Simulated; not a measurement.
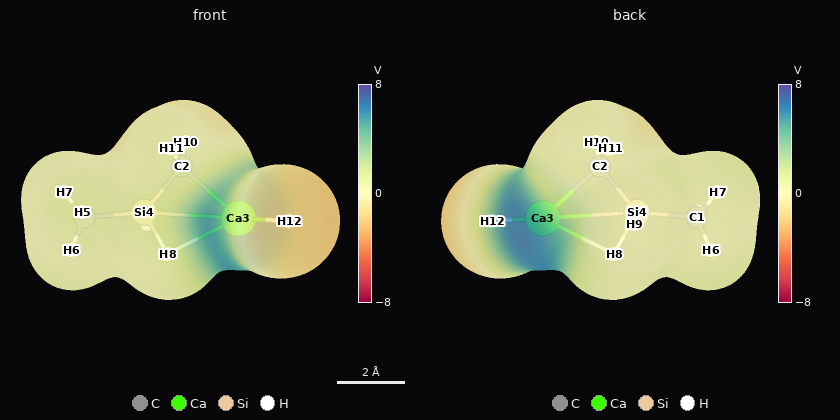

C₂H₈CaSi. The electrostatic potential painted on the density surface at 0.002 e/bohr³, seen from the front and from behind; red is negative and blue positive.

Geometry: B3LYP/6-31G*.

These are results of isolated molecule in a Gaussian basis; Kohn-Sham density functional theory, functional PBE0, not measurements.

Input file:

```
crystal:
  periodic: [false, false, false]
  atoms:
    - {symbol: C, position_ang: [-1.697959, -1.761018, 0.990676]}
    - {symbol: C, position_ang: [-0.483744, 0.723369, -0.798709]}
    - {symbol: Ca, position_ang: [1.922713, 0.485766, -0.880614]}
    - {symbol: Si, position_ang: [-0.680966, -1.067025, -0.446679]}
    - {symbol: H, position_ang: [-1.445833, -1.255841, 1.930552]}
    - {symbol: H, position_ang: [-1.523910, -2.835123, 1.123830]}
    - {symbol: H, position_ang: [-2.767908, -1.606943, 0.807748]}
    - {symbol: H, position_ang: [0.775225, -1.531406, -0.110915]}
    - {symbol: H, position_ang: [-0.946886, -1.853764, -1.690829]}
    - {symbol: H, position_ang: [-1.111607, 1.059198, -1.631380]}
    - {symbol: H, position_ang: [-0.704663, 1.358006, 0.074657]}
    - {symbol: H, position_ang: [3.581399, 1.607080, -0.502296]}
basis:
  gaussian: {orbitals: def2-TZVPD}
total_charge: 0
magnetization: {spin_polarized: false}
hamiltonian: {xc: {name: PBE0}}
output: {forces: true, orbitals: {seedname: orbitals}}
```

Run with:

```sh
dft run input.yaml --threads 2 --pin off --max-ram 4350MiB --events-out events.jsonl --progress --plain --runs-dir runs
```

Describe the electrostatic potential map.

The most negative region (about −2.0 V, or −46 kcal/mol for a unit charge) lies over H12, the most positive (about +6.6 V, or +152 kcal/mol for a unit charge) over Ca3.

How polar is the molecule by this calculation?

Its dipole moment is 3.11 D.

Run time: the run behind this (12 atoms in its input) needed 9.6 s (wall time) on 2 threads of Arm Neoverse V2. The host was shared, so the time is rough. The program was a development build.
